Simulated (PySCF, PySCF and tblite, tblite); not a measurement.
**C₄H₇F₃S: conformers and averaged spectra**

Aim: find the conformers of C₄H₇F₃S (`FC(F)(F)CCCS`), weigh them, and average their properties.

Programs: PySCF 2.14.0 with density-fitted response routines of our own, and tblite 0.8.0. All values are computed, except where a source is named. Atoms count from 0 throughout.

## Step 1: The starting structure

15 atoms, charge 0, multiplicity 1; geometry from: MMFF94s geometry.

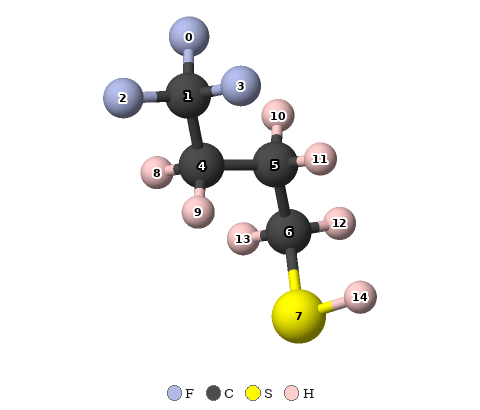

The starting geometry (fluorine light blue, carbon dark grey, sulfur yellow, hydrogen pink), atoms numbered.

## Step 2: GFN2-xTB relaxation, conformer 1

What the job is given:

```
{"job": {"xc": "GFN2-xTB", "basis": "xTB", "kind": "relax"}, "charge": 0, "multiplicity": 1}
F     -2.592300     0.636700     0.564000
C     -2.050500    -0.466600     0.024900
F     -2.881000    -0.946100    -0.904400
F     -1.958100    -1.391700     1.002200
C     -0.689900    -0.173600    -0.557100
C      0.280900     0.361200     0.487100
C      1.641500     0.777900    -0.086600
S      2.604900    -0.631600    -0.702200
H     -0.801500     0.562200    -1.365700
H     -0.304100    -1.089400    -1.016100
H     -0.162800     1.243200     0.963300
H      0.418900    -0.383800     1.287600
H      2.229100     1.265200     0.706500
H      1.512000     1.492600    -0.900700
H      2.748500    -1.248100     0.475300
```

Command:

```console
> OMP_NUM_THREADS=1 python ens_run.py task.json out
```

One launch serves the whole session.

Output:

```text
step      E/eV     max force
  0    -805.21540    0.853
  1    -805.24204    0.349
  2    -805.25464    0.203
  3    -805.25850    0.134
  4    -805.26060    0.107
  5    -805.26178    0.101
  6    -805.26272    0.091
  7    -805.26341    0.074
  8    -805.26388    0.047
  9    -805.26422    0.037
 10    -805.26422    0.037
 11    -805.26438    0.033
 12    -805.26481    0.041
 13    -805.26495    0.043
 14    -805.26527    0.034
 15    -805.26550    0.045
 16    -805.26577    0.047
 17    -805.26604    0.051
 18    -805.26639    0.054
 19    -805.26676    0.048
 20    -805.26705    0.034
 21    -805.26721    0.028
 22    -805.26733    0.026
 23    -805.26745    0.034
 24    -805.26761    0.042
 25    -805.26781    0.040
 26    -805.26803    0.046
 27    -805.26824    0.041
 28    -805.26842    0.027
 29    -805.26856    0.029
 30    -805.26868    0.034
 31    -805.26879    0.032
 32    -805.26890    0.025
 33    -805.26900    0.029
 34    -805.26909    0.032
 35    -805.26918    0.026
 36    -805.26928    0.022
 37    -805.26936    0.020
 38    -805.26942    0.021
 39    -805.26948    0.023
 40    -805.26956    0.022
 41    -805.26965    0.028
 42    -805.26976    0.026
 43    -805.26985    0.023
 44    -805.26995    0.026
 45    -805.27008    0.031
 46    -805.27026    0.042
 47    -805.27043    0.036
 48    -805.27056    0.027
 49    -805.27065    0.023
 50    -805.27072    0.022
 51    -805.27078    0.020
 52    -805.27082    0.012
 53    -805.27083    0.010
 54    -805.27085    0.011
 55    -805.27087    0.014
 56    -805.27088    0.011
 57    -805.27090    0.011
 58    -805.27091    0.011
 59    -805.27093    0.014
 60    -805.27096    0.015
 61    -805.27098    0.009
 62    -805.27099    0.008
 63    -805.27100    0.008
 64    -805.27101    0.009
 65    -805.27102    0.008
 66    -805.27104    0.009
 67    -805.27105    0.011
 68    -805.27107    0.011
 69    -805.27109    0.011
 70    -805.27111    0.009
 71    -805.27112    0.008
 72    -805.27113    0.006
 73    -805.27113    0.006
 74    -805.27114    0.007
 75    -805.27114    0.005
 76    -805.27115    0.004
 77    -805.27115    0.004
```

It took 0.45 s on 1 thread of Arm Neoverse V1, shared host.

Relaxing gained 0.056 eV and moved the atoms by 0.09 Å on average (rms).

GFN2-xTB relaxation, conformer 2:

What the job is given:

```
{"job": {"xc": "GFN2-xTB", "basis": "xTB", "kind": "relax"}, "charge": 0, "multiplicity": 1}
F     -2.280500     0.294900    -1.539700
C     -2.081200     0.521100    -0.234500
F     -3.190500     0.163200     0.442000
F     -1.888900     1.848300    -0.053300
C     -0.894100    -0.280600     0.289400
C      0.392900     0.095100    -0.451200
C      1.579300    -0.707200     0.080900
S      3.108000    -0.270000    -0.795300
H     -1.091300    -1.351200     0.152300
H     -0.779700    -0.102200     1.361600
H      0.267600    -0.090200    -1.524400
H      0.583300     1.165800    -0.319000
H      1.396000    -1.781500    -0.033500
H      1.732800    -0.517300     1.148900
H      3.141900     1.019800    -0.417800
```

Output:

```text
step      E/eV     max force
  0    -805.17681    0.855
  1    -805.20382    0.415
  2    -805.22214    0.198
  3    -805.22438    0.176
  4    -805.22805    0.120
  5    -805.22928    0.095
  6    -805.23041    0.070
  7    -805.23081    0.045
  8    -805.23107    0.050
  9    -805.23126    0.049
 10    -805.23146    0.041
 11    -805.23167    0.043
 12    -805.23186    0.040
 13    -805.23186    0.040
 14    -805.23193    0.030
 15    -805.23202    0.019
 16    -805.23204    0.018
 17    -805.23208    0.016
 18    -805.23210    0.013
 19    -805.23213    0.012
 20    -805.23215    0.012
 21    -805.23218    0.012
 22    -805.23219    0.010
 23    -805.23221    0.009
 24    -805.23223    0.009
 25    -805.23224    0.010
 26    -805.23226    0.011
 27    -805.23227    0.008
 28    -805.23228    0.007
 29    -805.23229    0.008
 30    -805.23230    0.010
 31    -805.23232    0.011
 32    -805.23234    0.014
 33    -805.23236    0.013
 34    -805.23238    0.011
 35    -805.23239    0.012
 36    -805.23241    0.011
 37    -805.23241    0.009
 38    -805.23242    0.008
 39    -805.23243    0.009
 40    -805.23243    0.007
 41    -805.23244    0.007
 42    -805.23244    0.007
 43    -805.23245    0.008
 44    -805.23246    0.009
 45    -805.23247    0.008
 46    -805.23247    0.008
 47    -805.23248    0.011
 48    -805.23250    0.016
 49    -805.23252    0.019
 50    -805.23255    0.018
 51    -805.23256    0.010
 52    -805.23257    0.005
 53    -805.23258    0.006
 54    -805.23258    0.005
 55    -805.23259    0.005
 56    -805.23259    0.004
 57    -805.23259    0.005
 58    -805.23260    0.005
 59    -805.23260    0.004
```

Run time: 0.32 s. Hardware: 1 thread of Arm Neoverse V1, shared host.

Relaxing gained 0.056 eV and moved the atoms by 0.04 Å on average (rms).

**GFN2-xTB relaxation, conformer 3**

What the job is given:

```
{"job": {"xc": "GFN2-xTB", "basis": "xTB", "kind": "relax"}, "charge": 0, "multiplicity": 1}
F     -2.293900    -0.432500    -0.843400
C     -1.796800     0.453600     0.037700
F     -2.799700     0.872500     0.832000
F     -1.332500     1.520900    -0.646700
C     -0.715600    -0.200700     0.898600
C      0.411800    -0.841000     0.075400
C      1.251100     0.104900    -0.794500
S      2.150000     1.349000     0.190300
H     -1.176700    -0.988000     1.498500
H     -0.319800     0.533500     1.603900
H      1.077800    -1.377200     0.767900
H     -0.020300    -1.612800    -0.572200
H      0.623800     0.612400    -1.522000
H      1.998100    -0.482600    -1.346600
H      2.938300     0.495900     0.842600
```

Output:

```text
step      E/eV     max force
  0    -805.14308    0.911
  1    -805.17530    0.448
  2    -805.19899    0.209
  3    -805.20213    0.186
  4    -805.20635    0.138
  5    -805.20834    0.117
  6    -805.21054    0.108
  7    -805.21200    0.120
  8    -805.21362    0.112
  9    -805.21527    0.110
 10    -805.21711    0.107
 11    -805.21899    0.125
 12    -805.22087    0.115
 13    -805.22257    0.113
 14    -805.22391    0.118
 15    -805.22483    0.090
 16    -805.22546    0.074
 17    -805.22599    0.063
 18    -805.22652    0.090
 19    -805.22701    0.078
 20    -805.22744    0.053
 21    -805.22787    0.069
 22    -805.22833    0.066
 23    -805.22882    0.072
 24    -805.22931    0.058
 25    -805.22984    0.084
 26    -805.23042    0.099
 27    -805.23093    0.074
 28    -805.23127    0.042
 29    -805.23146    0.029
 30    -805.23146    0.029
 31    -805.23155    0.026
 32    -805.23188    0.038
 33    -805.23196    0.038
 34    -805.23219    0.025
 35    -805.23232    0.025
 36    -805.23248    0.035
 37    -805.23262    0.034
 38    -805.23279    0.037
 39    -805.23295    0.032
 40    -805.23312    0.032
 41    -805.23327    0.034
 42    -805.23343    0.032
 43    -805.23359    0.033
 44    -805.23378    0.029
 45    -805.23396    0.030
 46    -805.23414    0.035
 47    -805.23434    0.036
 48    -805.23455    0.042
 49    -805.23479    0.039
 50    -805.23504    0.042
 51    -805.23530    0.052
 52    -805.23556    0.048
 53    -805.23580    0.053
 54    -805.23603    0.051
 55    -805.23625    0.040
 56    -805.23648    0.052
 57    -805.23674    0.053
 58    -805.23703    0.045
 59    -805.23735    0.047
 60    -805.23767    0.037
 61    -805.23793    0.039
 62    -805.23814    0.036
 63    -805.23835    0.033
 64    -805.23862    0.036
 65    -805.23893    0.047
 66    -805.23920    0.041
 67    -805.23939    0.026
 68    -805.23952    0.024
 69    -805.23962    0.027
 70    -805.23975    0.033
 71    -805.23990    0.027
 72    -805.24001    0.023
 73    -805.24010    0.027
 74    -805.24022    0.030
 75    -805.24037    0.041
 76    -805.24055    0.039
 77    -805.24072    0.032
 78    -805.24088    0.031
 79    -805.24102    0.028
 80    -805.24118    0.037
 81    -805.24135    0.033
 82    -805.24152    0.043
 83    -805.24169    0.032
 84    -805.24184    0.031
 85    -805.24197    0.025
 86    -805.24204    0.022
 87    -805.24210    0.017
 88    -805.24214    0.016
 89    -805.24218    0.014
 90    -805.24220    0.014
 91    -805.24223    0.011
 92    -805.24225    0.013
 93    -805.24228    0.015
 94    -805.24232    0.019
 95    -805.24238    0.023
 96    -805.24245    0.022
 97    -805.24252    0.022
 98    -805.24260    0.024
 99    -805.24268    0.023
100    -805.24273    0.019
101    -805.24276    0.017
102    -805.24279    0.015
103    -805.24282    0.012
104    -805.24284    0.011
105    -805.24285    0.005
106    -805.24285    0.006
107    -805.24286    0.005
108    -805.24286    0.005
109    -805.24287    0.005
110    -805.24287    0.004
```

Wall time 0.61 s (1 thread of Arm Neoverse V1, shared host).

The energy fell by 0.100 eV, and the atoms moved 0.25 Å (root mean square).

## Step 3: GFN2-xTB relaxation, conformer 4

What the job is given:

```
{"job": {"xc": "GFN2-xTB", "basis": "xTB", "kind": "relax"}, "charge": 0, "multiplicity": 1}
F     -1.513100     0.398600     1.215700
C     -1.841600     0.143500    -0.078200
F     -1.884900     1.307900    -0.729900
F     -3.074400    -0.396300    -0.089000
C     -0.839600    -0.806400    -0.696700
C      0.563100    -0.218500    -0.865700
C      1.241400     0.128800     0.460400
S      2.978300     0.606200     0.194100
H     -1.203600    -1.089500    -1.696000
H     -0.791700    -1.728300    -0.109700
H      1.169700    -0.959400    -1.405600
H      0.512300     0.671900    -1.497300
H      1.218200    -0.733400     1.150100
H      0.744300     0.962400     0.954500
H      2.717100     1.720500    -0.517700
```

Output:

```text
step      E/eV     max force
  0    -805.16473    0.812
  1    -805.19434    0.430
  2    -805.21142    0.211
  3    -805.21549    0.144
  4    -805.21838    0.112
  5    -805.21999    0.110
  6    -805.22138    0.098
  7    -805.22211    0.087
  8    -805.22263    0.055
  9    -805.22304    0.046
 10    -805.22342    0.048
 11    -805.22376    0.062
 12    -805.22414    0.061
 13    -805.22461    0.051
 14    -805.22517    0.057
 15    -805.22575    0.061
 16    -805.22628    0.060
 17    -805.22674    0.048
 18    -805.22713    0.048
 19    -805.22745    0.043
 20    -805.22772    0.037
 21    -805.22772    0.037
 22    -805.22785    0.030
 23    -805.22814    0.025
 24    -805.22820    0.025
 25    -805.22839    0.026
 26    -805.22848    0.024
 27    -805.22858    0.020
 28    -805.22865    0.020
 29    -805.22870    0.017
 30    -805.22874    0.016
 31    -805.22878    0.014
 32    -805.22881    0.017
 33    -805.22885    0.017
 34    -805.22888    0.014
 35    -805.22892    0.017
 36    -805.22896    0.019
 37    -805.22899    0.020
 38    -805.22902    0.018
 39    -805.22906    0.016
 40    -805.22910    0.018
 41    -805.22914    0.015
 42    -805.22916    0.009
 43    -805.22918    0.009
 44    -805.22919    0.010
 45    -805.22921    0.013
 46    -805.22923    0.012
 47    -805.22925    0.009
 48    -805.22926    0.008
 49    -805.22927    0.006
 50    -805.22928    0.006
 51    -805.22929    0.007
 52    -805.22930    0.007
 53    -805.22930    0.005
 54    -805.22931    0.005
 55    -805.22931    0.006
 56    -805.22932    0.007
 57    -805.22933    0.006
 58    -805.22933    0.006
 59    -805.22934    0.007
 60    -805.22934    0.005
 61    -805.22935    0.005
 62    -805.22935    0.005
 63    -805.22936    0.005
 64    -805.22936    0.005
 65    -805.22936    0.005
 66    -805.22937    0.006
 67    -805.22938    0.007
 68    -805.22938    0.008
 69    -805.22939    0.011
 70    -805.22941    0.010
 71    -805.22942    0.008
 72    -805.22942    0.007
 73    -805.22943    0.007
 74    -805.22944    0.008
 75    -805.22945    0.006
 76    -805.22945    0.005
 77    -805.22945    0.004
 78    -805.22946    0.005
 79    -805.22946    0.005
 80    -805.22946    0.004
```

It took 0.43 s on 1 thread of Arm Neoverse V1, shared host.

Relaxing gained 0.065 eV and moved the atoms by 0.07 Å on average (rms).

GFN2-xTB relaxation, conformer 5:

What the job is given:

```
{"job": {"xc": "GFN2-xTB", "basis": "xTB", "kind": "relax"}, "charge": 0, "multiplicity": 1}
F      2.230700     2.109400     0.521700
C      1.858900     0.884400     0.091600
F      2.653500    -0.019200     0.746200
F      2.132400     0.808000    -1.226600
C      0.396400     0.627300     0.390200
C     -0.041800    -0.761400    -0.092300
C     -1.470400    -1.122100     0.288100
S     -2.708700    -0.111400    -0.560100
H     -0.184900     1.402900    -0.115800
H      0.214300     0.726100     1.464000
H      0.094400    -0.847700    -1.177100
H      0.623700    -1.511900     0.363600
H     -1.625800    -1.026400     1.382000
H     -1.653000    -2.171600     0.023000
H     -2.524200     1.021500     0.134600
```

Output:

```text
step      E/eV     max force
  0    -805.16110    0.947
  1    -805.19919    0.427
  2    -805.21331    0.270
  3    -805.21718    0.139
  4    -805.21927    0.107
  5    -805.22033    0.102
  6    -805.22125    0.073
  7    -805.22169    0.051
  8    -805.22193    0.038
  9    -805.22193    0.038
 10    -805.22200    0.029
 11    -805.22211    0.016
 12    -805.22214    0.016
 13    -805.22221    0.020
 14    -805.22225    0.018
 15    -805.22230    0.018
 16    -805.22234    0.017
 17    -805.22238    0.015
 18    -805.22241    0.013
 19    -805.22243    0.012
 20    -805.22246    0.015
 21    -805.22251    0.018
 22    -805.22256    0.020
 23    -805.22262    0.021
 24    -805.22267    0.018
 25    -805.22271    0.015
 26    -805.22275    0.014
 27    -805.22278    0.014
 28    -805.22282    0.014
 29    -805.22284    0.013
 30    -805.22286    0.012
 31    -805.22288    0.011
 32    -805.22289    0.009
 33    -805.22290    0.011
 34    -805.22291    0.010
 35    -805.22292    0.009
 36    -805.22293    0.009
 37    -805.22294    0.008
 38    -805.22295    0.010
 39    -805.22296    0.011
 40    -805.22298    0.009
 41    -805.22299    0.010
 42    -805.22301    0.010
 43    -805.22302    0.009
 44    -805.22303    0.009
 45    -805.22304    0.011
 46    -805.22306    0.009
 47    -805.22307    0.009
 48    -805.22308    0.009
 49    -805.22309    0.010
 50    -805.22310    0.009
 51    -805.22311    0.006
 52    -805.22311    0.005
 53    -805.22311    0.004
 54    -805.22312    0.004
 55    -805.22312    0.006
 56    -805.22312    0.006
 57    -805.22313    0.004
 58    -805.22313    0.004
 59    -805.22314    0.004
 60    -805.22314    0.004
 61    -805.22314    0.004
 62    -805.22315    0.005
 63    -805.22315    0.007
 64    -805.22316    0.006
 65    -805.22316    0.005
 66    -805.22317    0.005
 67    -805.22317    0.005
 68    -805.22318    0.005
 69    -805.22318    0.004
```

Wall time 0.38 s (1 thread of Arm Neoverse V1, shared host).

Relaxing gained 0.062 eV and moved the atoms by 0.04 Å on average (rms).

GFN2-xTB relaxation, conformer 6:

What the job is given:

```
{"job": {"xc": "GFN2-xTB", "basis": "xTB", "kind": "relax"}, "charge": 0, "multiplicity": 1}
F     -2.537700     0.074200    -1.245100
C     -2.135500     0.486000    -0.034200
F     -2.530200    -0.436800     0.882700
F     -2.756400     1.653500     0.246500
C     -0.629700     0.659400     0.016000
C      0.096600    -0.649000    -0.306400
C      1.619400    -0.494500    -0.405300
S      2.388300    -0.060900     1.192200
H     -0.339500     1.031500     0.998900
H     -0.348300     1.425800    -0.717700
H     -0.157200    -1.410100     0.443700
H     -0.262500    -1.034800    -1.265200
H      1.876900     0.271000    -1.126800
H      2.062400    -1.443000    -0.740500
H      3.648900    -0.064300     0.757800
```

Output:

```text
step      E/eV     max force
  0    -805.14128    0.787
  1    -805.17203    0.436
  2    -805.18989    0.212
  3    -805.19259    0.109
  4    -805.19430    0.088
  5    -805.19533    0.093
  6    -805.19652    0.091
  7    -805.19740    0.087
  8    -805.19815    0.057
  9    -805.19867    0.057
 10    -805.19911    0.061
 11    -805.19956    0.062
 12    -805.20002    0.048
 13    -805.20040    0.038
 14    -805.20040    0.038
 15    -805.20055    0.038
 16    -805.20081    0.034
 17    -805.20091    0.033
 18    -805.20108    0.029
 19    -805.20121    0.030
 20    -805.20135    0.029
 21    -805.20146    0.024
 22    -805.20159    0.026
 23    -805.20170    0.027
 24    -805.20179    0.024
 25    -805.20188    0.022
 26    -805.20199    0.025
 27    -805.20214    0.028
 28    -805.20228    0.027
 29    -805.20239    0.022
 30    -805.20247    0.022
 31    -805.20254    0.022
 32    -805.20261    0.018
 33    -805.20266    0.017
 34    -805.20270    0.016
 35    -805.20273    0.017
 36    -805.20277    0.017
 37    -805.20281    0.017
 38    -805.20286    0.017
 39    -805.20290    0.020
 40    -805.20296    0.025
 41    -805.20301    0.023
 42    -805.20307    0.022
 43    -805.20311    0.018
 44    -805.20315    0.016
 45    -805.20318    0.014
 46    -805.20321    0.012
 47    -805.20322    0.009
 48    -805.20323    0.010
 49    -805.20325    0.010
 50    -805.20327    0.014
 51    -805.20330    0.017
 52    -805.20333    0.017
 53    -805.20335    0.013
 54    -805.20338    0.016
 55    -805.20340    0.015
 56    -805.20343    0.014
 57    -805.20345    0.010
 58    -805.20346    0.010
 59    -805.20346    0.010
 60    -805.20347    0.007
 61    -805.20347    0.004
```

It took 0.33 s on 1 thread of Arm Neoverse V1, shared host.

Relaxing gained 0.062 eV and moved the atoms by 0.06 Å on average (rms).

[end of part 1 of 4]
